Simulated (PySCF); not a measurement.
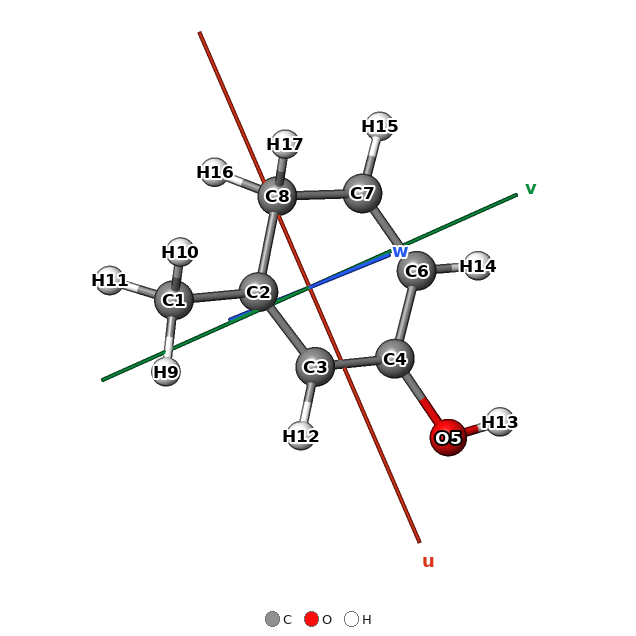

The lines u, v and w are the principal axes of the g tensor. State: neutral, doublet. The computed structure is the end point of a GFN2-xTB optimisation. No frequency run is at hand to confirm it as a minimum. Level of theory: UKS B3LYP, pcH-1 on C H O, non-relativistic, mean-field spin-orbit, GIAO (PySCF 2.14.0).

> Along which axis does g lie farthest from the free-electron value?

Along v: the shift is 1345 ppm.

Give the principal values and shifts.

```
axis        g  shift (ppm)
   u  2.00308          762
   v  2.00366         1345
   w  2.00212         −204
```

The PySCF run behind this (17 atoms in its input) took 75 s (wall time) on one thread of Arm Neoverse V2, with a peak memory of 0.97 GiB. The host was shared with other jobs.
